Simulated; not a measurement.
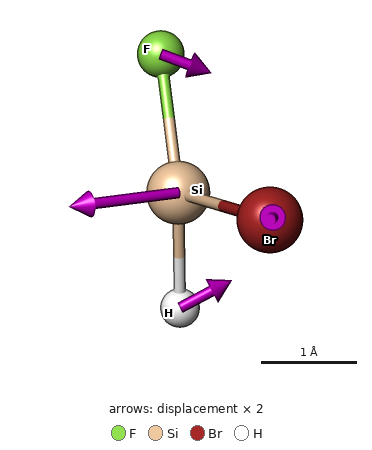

This is a relaxation of SiHBrF (charge −1). The starting structure is drawn; purple arrows show the displacements, 2 times their true length. The two geometries are superimposed by the best rigid fit.

Style: ball-and-stick. Shown from a free direction.

Computed with an electronic-structure code, RKS PBE-D4/def2-SVPD.

Input file:
```yaml
crystal:
  periodic: [false, false, false]
  atoms:
    - {symbol: F, position_ang: [-1.259245, -0.434801, 1.073734]}
    - {symbol: Si, position_ang: [-0.374106, 0.069077, -0.080551]}
    - {symbol: Br, position_ang: [2.116590, -0.630982, 0.065298]}
    - {symbol: H, position_ang: [-0.483239, 0.996706, -1.058482]}
basis:
  gaussian: {orbitals: def2-SVPD}
total_charge: -1
hamiltonian: {xc: pbe, dispersion: d4}
relax: {f_tol: 0.03, max_steps: 250}
```

Run as
```bash
dft run in.yaml --threads 2 --pin off --events-out ev --progress --plain --max-ram 4352MiB
```

Q: Atoms of which element are displaced furthest, and by how much?

A: Silicon: up to 0.63 Å, against 0.31 Å for hydrogen.

Q: What happened in the run?

A: After 7 geometry steps the energy has fallen by 91.1 kcal/mol. Largest force component: 5.2 eV/Å at the start, 0.027 eV/Å at the end. The largest move after the best rigid fit is that of Si2, 0.63 Å. Largest moves by element: Si 0.63 Å, H 0.31 Å, F 0.29 Å, Br 0.23 Å. Among the contacts that change: Si2–H4 1.352 → 1.569 Å, F1–Si2 1.539 → 1.740 Å, Si2–Br3 2.591 → 2.487 Å. Among the angles between lasting bonds that change: F1–Si2–H4 136.1° → 94.7°, F1–Si2–Br3 115.0° → 98.3°, Br3–Si2–H4 107.7° → 91.1°. The run took 12 s on 2 threads of Arm Neoverse V2, with other jobs on the host.
